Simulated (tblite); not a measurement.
# Geometry relaxation, with input and output: C₃H₁₃OPSi₂

System: C₃H₁₃OPSi₂, SMILES CCC[Si@H](P)O[SiH3].
Method: GFN2-xTB geometry optimisation, gas phase (tblite 0.8.0).

It belongs to a series of runs on one base structure; here: constitutional isomer.

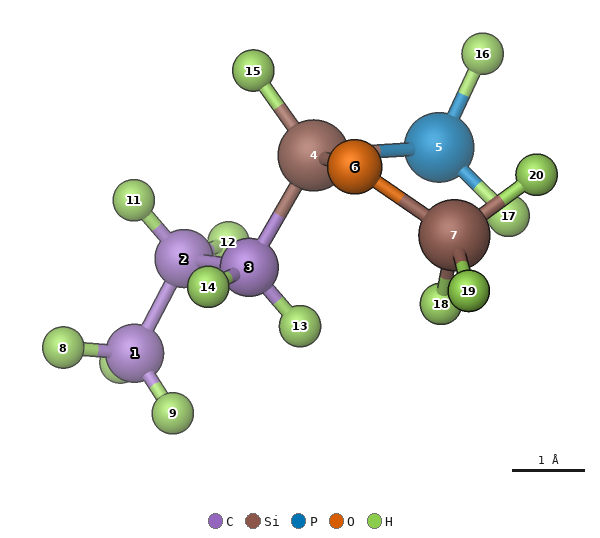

**Figure 1.** The starting structure (ball-and-stick view, seen at a tilt; atoms are numbered from 1 in the order of the input). Bond lengths as drawn: C–C 1.52 to 1.53 Å, C–H 1.10 to 1.12 Å, C–Si 1.85 Å, H–P 1.43 to 1.46 Å, H–Si 1.47 to 1.48 Å, O–Si 1.70 to 1.74 Å and P–Si 2.19 Å.

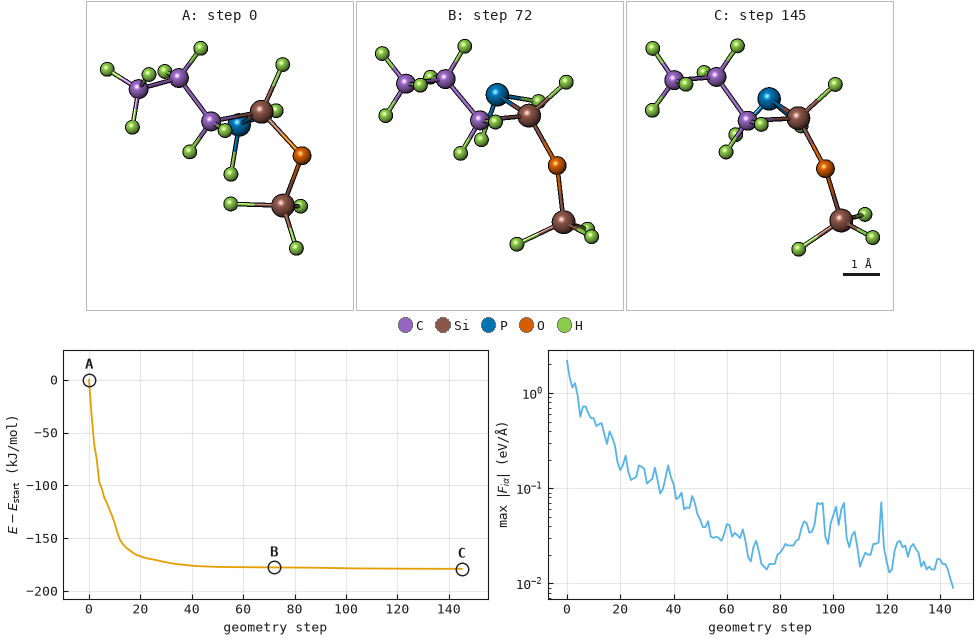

**Figure 2.** Frames of the relaxation (ball-and-stick view, seen at a tilt) above the curves, on which the letters mark them (steps are counted from 0).

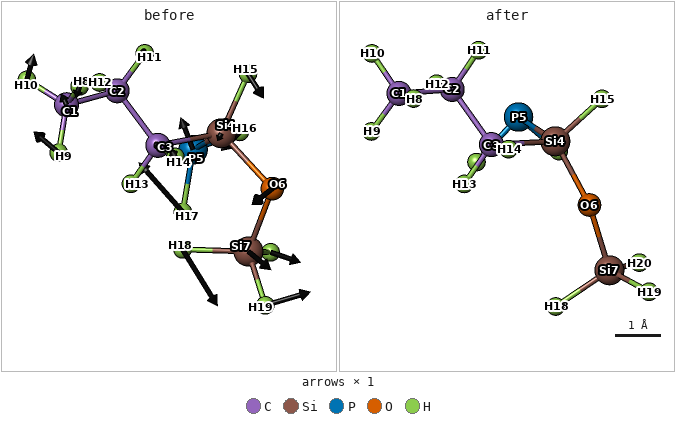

**Figure 3.** Before (left) and after (right) the relaxation, at one scale (ball-and-stick view, seen at a tilt). The black arrows give the displacements, at true length. After 145 geometry steps the energy has fallen by 179.1 kJ/mol. Largest force component: 2.2 eV/Å at the start, 0.009 eV/Å at the end. The largest move after the best rigid fit is that of H18, 1.53 Å. Largest moves by element: H 1.53 Å, P 0.79 Å, O 0.72 Å, Si 0.68 Å, C 0.29 Å. Among the contacts that change: Si4–O6 1.741 → 1.625 Å, O6–Si7 1.702 → 1.621 Å, P5–H16 1.455 → 1.383 Å, Si4–P5 2.192 → 2.252 Å. Among the angles that change: Si4–O6–Si7 106.2° → 158.1°, H16–P5–H17 107.4° → 92.1°, Si4–P5–H16 109.9° → 95.0°. (Atoms are counted from 1 in the order of the input.)

The input that produced these results follows, with the program's output.

**Input**
```
{"job": {"kind": "relax", "xc": "GFN2-xTB", "basis": "xTB"}, "charge": 0, "multiplicity": 1}
C     -3.047400    -0.653500    -0.214400
C     -1.977700     0.418700    -0.257300
C     -0.653700    -0.208600     0.192900
Si     0.728800     1.015100     0.176500
P      1.516400     1.182400    -1.862400
O      1.979800     0.294900     1.149100
Si     2.768000    -0.832800     0.147600
H     -3.567800    -0.546300     0.775900
H     -2.640400    -1.674200    -0.268100
H     -3.796800    -0.433500    -0.990800
H     -2.186500     1.254600     0.428400
H     -1.853100     0.772900    -1.288700
H     -0.427600    -1.060400    -0.478600
H     -0.738000    -0.623700     1.214600
H      0.336100     2.331100     0.703400
H      2.465700     2.282800    -1.938000
H      2.218600    -0.014500    -2.218200
H      1.753900    -1.390400    -0.779100
H      3.318900    -1.956900     0.916900
H      3.797500    -0.146900    -0.641800
```

The first line tells a small driver script what to run in tblite; the rest is the geometry in Å.

Launch command:
```bash
OMP_NUM_THREADS=1 python <driver script> task.json out
```

**What the program printed**
```
step      E/eV     max force
  0    -629.43452    2.524
  1    -629.77825    1.830
  2    -630.06609    1.301
  3    -630.21420    1.524
  4    -630.44091    1.116
  5    -630.50424    0.631
  6    -630.59787    0.740
  7    -630.64414    0.730
  8    -630.71220    0.635
  9    -630.77259    0.601
 10    -630.84453    0.623
 11    -630.93090    0.565
 12    -631.00408    0.591
 13    -631.04229    0.528
 14    -631.07066    0.428
 15    -631.09320    0.345
 16    -631.11174    0.457
 17    -631.13062    0.500
 18    -631.14705    0.380
 19    -631.15893    0.265
 20    -631.16780    0.208
 21    -631.17559    0.229
 22    -631.18321    0.248
 23    -631.19005    0.163
 24    -631.19505    0.141
 25    -631.19913    0.137
 26    -631.20363    0.162
 27    -631.20959    0.228
 28    -631.21593    0.230
 29    -631.22166    0.188
 30    -631.22617    0.135
 31    -631.23045    0.150
 32    -631.23500    0.160
 33    -631.23972    0.173
 34    -631.24367    0.131
 35    -631.24637    0.096
 36    -631.24843    0.123
 37    -631.25082    0.164
 38    -631.25379    0.191
 39    -631.25696    0.142
 40    -631.25969    0.132
 41    -631.26181    0.089
 42    -631.26334    0.098
 43    -631.26465    0.098
 44    -631.26565    0.076
 45    -631.26674    0.077
 46    -631.26791    0.069
 47    -631.26913    0.083
 48    -631.27008    0.073
 49    -631.27075    0.066
 50    -631.27124    0.057
 51    -631.27173    0.049
 52    -631.27222    0.053
 53    -631.27267    0.050
 54    -631.27306    0.036
 55    -631.27337    0.033
 56    -631.27360    0.039
 57    -631.27382    0.036
 58    -631.27405    0.032
 59    -631.27438    0.041
 60    -631.27480    0.045
 61    -631.27525    0.049
 62    -631.27562    0.037
 63    -631.27589    0.034
 64    -631.27612    0.033
 65    -631.27636    0.041
 66    -631.27658    0.041
 67    -631.27676    0.034
 68    -631.27688    0.023
 69    -631.27699    0.022
 70    -631.27710    0.030
 71    -631.27722    0.030
 72    -631.27735    0.025
 73    -631.27745    0.021
 74    -631.27753    0.018
 75    -631.27759    0.017
 76    -631.27764    0.018
 77    -631.27771    0.016
 78    -631.27778    0.017
 79    -631.27786    0.023
 80    -631.27795    0.025
 81    -631.27805    0.025
 82    -631.27820    0.026
 83    -631.27838    0.031
 84    -631.27856    0.031
 85    -631.27873    0.029
 86    -631.27890    0.031
 87    -631.27915    0.034
 88    -631.27954    0.047
 89    -631.28007    0.060
 90    -631.28055    0.050
 91    -631.28089    0.040
 92    -631.28117    0.035
 93    -631.28153    0.048
 94    -631.28208    0.090
 95    -631.28286    0.087
 96    -631.28332    0.094
 97    -631.28378    0.033
 98    -631.28391    0.030
 99    -631.28412    0.045
100    -631.28439    0.053
101    -631.28494    0.065
102    -631.28562    0.045
103    -631.28614    0.066
104    -631.28611    0.090
105    -631.28656    0.031
106    -631.28667    0.028
107    -631.28702    0.041
108    -631.28720    0.040
109    -631.28738    0.026
110    -631.28748    0.021
111    -631.28757    0.019
112    -631.28769    0.025
113    -631.28786    0.028
114    -631.28805    0.026
115    -631.28823    0.030
116    -631.28839    0.028
117    -631.28852    0.029
118    -631.28853    0.073
119    -631.28874    0.026
120    -631.28883    0.019
121    -631.28891    0.016
122    -631.28896    0.017
123    -631.28905    0.025
124    -631.28915    0.030
125    -631.28925    0.031
126    -631.28934    0.026
127    -631.28941    0.028
128    -631.28949    0.023
129    -631.28957    0.026
130    -631.28965    0.027
131    -631.28972    0.025
132    -631.28978    0.023
133    -631.28984    0.018
134    -631.28990    0.019
135    -631.28996    0.018
136    -631.29001    0.018
137    -631.29006    0.015
138    -631.29010    0.018
139    -631.29014    0.019
140    -631.29020    0.021
141    -631.29027    0.020
142    -631.29033    0.023
143    -631.29037    0.018
144    -631.29040    0.011
145    -631.29043    0.010
```

**Trajectory as extended XYZ (Å, eV, eV/Å), 5 of the 146 frames kept, from step=0 to step=145**
```
20
Properties=species:S:1:pos:R:3:forces:R:3 step=0 energy=-629.43452
C    -3.0474   -0.6535   -0.2144   -1.2990   0.4470   1.0250
C    -1.9777    0.4187   -0.2573    0.8380  -0.3760   0.1000
C    -0.6537   -0.2086    0.1929   -0.5470  -0.7340  -0.0120
Si    0.7288    1.0151    0.1765    1.9810   0.4190   1.5070
P     1.5164    1.1824   -1.8624   -0.4250   0.9720  -2.1820
O     1.9798    0.2949    1.1491   -0.3000  -0.6480  -2.1320
Si    2.7680   -0.8328    0.1476   -0.0400   0.0410   1.2670
H    -3.5678   -0.5463    0.7759    0.2900  -0.4250  -0.8380
H    -2.6404   -1.6742   -0.2681   -0.2900   0.5580  -0.2910
H    -3.7968   -0.4335   -0.9908    0.2520  -0.5330   0.2870
H    -2.1865    1.2546    0.4284   -0.1890  -0.1970  -0.5180
H    -1.8531    0.7729   -1.2887    0.0070   0.1790   0.3140
H    -0.4276   -1.0604   -0.4786   -0.1220   0.3360   0.3220
H    -0.7380   -0.6237    1.2146   -0.1650   0.1250  -0.4230
H     0.3361    2.3311    0.7034    0.3110  -0.2490   0.0440
H     2.4657    2.2828   -1.9380   -0.3870  -1.3420   0.4050
H     2.2186   -0.0145   -2.2182   -0.0790   1.3660   0.3230
H     1.7539   -1.3904   -0.7791    0.3360  -0.3490   0.3040
H     3.3189   -1.9569    0.9169   -0.2110   0.4630   0.1490
H     3.7975   -0.1469   -0.6418    0.0370  -0.0510   0.3490
20
Properties=species:S:1:pos:R:3:forces:R:3 step=36 energy=-631.24843
C    -3.1716   -0.6001   -0.2249    0.0340   0.0160   0.0080
C    -2.0434    0.4206   -0.3444    0.0350   0.0080  -0.0250
C    -0.7396   -0.1536    0.2037    0.0170   0.0220  -0.0350
Si    0.7872    0.9754    0.0326    0.0040  -0.0770  -0.0400
P     0.9798    1.7758   -2.0763   -0.0560  -0.0690   0.0850
O     2.1076    0.1010    0.4280   -0.0020  -0.0280  -0.0150
Si    3.1559   -1.1309    0.2705   -0.0100  -0.0050   0.0140
H    -3.4398   -0.7440    0.8196   -0.0210  -0.0070   0.0010
H    -2.8454   -1.5599   -0.6223   -0.0690   0.0210  -0.0510
H    -4.0563   -0.2792   -0.7709    0.0230   0.0140   0.0350
H    -2.3123    1.3333    0.1924    0.0360  -0.0320   0.0180
H    -1.9035    0.6949   -1.3929    0.0240  -0.0220  -0.0350
H    -0.5358   -1.0897   -0.3251    0.0080  -0.0100   0.0660
H    -0.8828   -0.4114    1.2563    0.0510  -0.0030  -0.0630
H     0.7991    2.0584    1.0141    0.0380   0.0490   0.0040
H     2.2129    2.3630   -1.8510   -0.0020   0.0040   0.0230
H     1.5761    0.6231   -2.5701   -0.0320   0.0120   0.0060
H     2.5430   -2.1628   -0.5753    0.0590   0.0760   0.0180
H     3.3861   -1.6234    1.6258   -0.0400   0.0310   0.0030
H     4.3777   -0.5800   -0.3218   -0.0980  -0.0010  -0.0180
20
Properties=species:S:1:pos:R:3:forces:R:3 step=72 energy=-631.27735
C    -3.1813   -0.5429   -0.2591    0.0070   0.0090  -0.0010
C    -1.9833    0.3918   -0.3751    0.0120   0.0060   0.0050
C    -0.7182   -0.2199    0.2174    0.0160   0.0120   0.0050
Si    0.7920    0.9257    0.0543   -0.0020   0.0150  -0.0090
P     0.8364    1.7789   -2.0320    0.0000  -0.0120   0.0220
O     2.1406    0.0888    0.4091   -0.0070   0.0050   0.0050
Si    3.2137   -1.1238    0.3157    0.0070  -0.0040  -0.0020
H    -3.3781   -0.7805    0.7845    0.0050  -0.0080   0.0000
H    -2.9938   -1.4722   -0.7934   -0.0060   0.0050   0.0070
H    -4.0708   -0.0778   -0.6770   -0.0100  -0.0060  -0.0150
H    -2.2032    1.3303    0.1381   -0.0040   0.0040   0.0060
H    -1.8071    0.6315   -1.4280   -0.0040  -0.0040   0.0000
H    -0.5147   -1.1743   -0.2754   -0.0120   0.0110   0.0020
H    -0.8859   -0.4460    1.2717   -0.0090  -0.0130  -0.0060
H     0.8135    2.0144    1.0349    0.0020  -0.0170  -0.0100
H     2.0883    2.3504   -1.8890    0.0030  -0.0130  -0.0030
H     1.3711    0.6371   -2.6101   -0.0050   0.0030  -0.0010
H     2.6544   -2.1826   -0.5250    0.0000  -0.0130  -0.0080
H     3.4061   -1.5670    1.6926    0.0030   0.0090   0.0000
H     4.4155   -0.5513   -0.2863    0.0030   0.0120   0.0040
20
Properties=species:S:1:pos:R:3:forces:R:3 step=109 energy=-631.28738
C    -3.2283   -0.4550   -0.3243   -0.0030  -0.0080  -0.0100
C    -1.9978    0.4432   -0.3357    0.0020   0.0010  -0.0030
C    -0.7622   -0.2654    0.2079    0.0070   0.0050   0.0070
Si    0.7828    0.8387    0.1079    0.0050  -0.0020   0.0010
P     0.8480    1.7491   -1.9515    0.0160  -0.0180  -0.0100
O     2.0906   -0.0490    0.4823    0.0150  -0.0050  -0.0120
Si    3.3717   -1.0325    0.3440    0.0010  -0.0030  -0.0240
H    -3.4786   -0.7469    0.6938    0.0030   0.0010  -0.0040
H    -3.0459   -1.3577   -0.9035    0.0020  -0.0120  -0.0060
H    -4.0832    0.0597   -0.7563   -0.0130   0.0100   0.0150
H    -2.1941    1.3374    0.2592    0.0020   0.0040   0.0050
H    -1.7973    0.7728   -1.3600   -0.0090   0.0020  -0.0100
H    -0.5997   -1.1854   -0.3599   -0.0060   0.0040   0.0140
H    -0.9384   -0.5650    1.2418   -0.0090  -0.0050  -0.0020
H     0.8139    1.9110    1.1049   -0.0130   0.0080  -0.0030
H     2.2247    1.8721   -1.9997    0.0030  -0.0050   0.0170
H     0.8842    0.5347   -2.6209   -0.0010   0.0110   0.0160
H     2.9973   -2.1438   -0.5317    0.0040   0.0050   0.0060
H     3.6504   -1.4630    1.7093   -0.0040   0.0030   0.0030
H     4.4567   -0.2446   -0.2398   -0.0030   0.0040   0.0000
20
Properties=species:S:1:pos:R:3:forces:R:3 step=145 energy=-631.29043
C    -3.2506   -0.4306   -0.3411   -0.0040  -0.0020   0.0000
C    -2.0134    0.4586   -0.3297   -0.0010   0.0040  -0.0020
C    -0.7894   -0.2721    0.2107    0.0020   0.0000   0.0010
Si    0.7725    0.8084    0.1309    0.0040   0.0000   0.0030
P     0.9284    1.6886   -1.9366    0.0020  -0.0030   0.0020
O     2.0558   -0.1031    0.5354    0.0030  -0.0020  -0.0030
Si    3.4061   -0.9760    0.3267   -0.0010   0.0000   0.0020
H    -3.4785   -0.7771    0.6650   -0.0030   0.0010   0.0020
H    -3.0883   -1.3012   -0.9734   -0.0050   0.0000  -0.0010
H    -4.1120    0.1141   -0.7205   -0.0040  -0.0020  -0.0030
H    -2.2049    1.3425    0.2820   -0.0010   0.0010   0.0020
H    -1.8067    0.8060   -1.3468    0.0060   0.0050  -0.0030
H    -0.6369   -1.1883   -0.3654   -0.0070  -0.0060   0.0020
H    -0.9783   -0.5805    1.2396    0.0050  -0.0030   0.0050
H     0.7944    1.8921    1.1166   -0.0030  -0.0010  -0.0090
H     2.3110    1.6583   -1.9759   -0.0040   0.0020   0.0040
H     0.8327    0.4686   -2.5880    0.0060   0.0020   0.0010
H     3.0898   -2.0834   -0.5757    0.0040   0.0020   0.0000
H     3.7472   -1.4198    1.6730    0.0010   0.0010  -0.0020
H     4.4160   -0.0944   -0.2588    0.0010  -0.0010  -0.0020
```

**Summary**

- outcome: converged
- total energy: −631.2904 eV
- hardware: 1 CPU thread, shared host
- wall time: 4.4 s
- peak memory: 0.18 GiB

Hardware used: one thread of AMD EPYC. The machine was shared with other jobs.
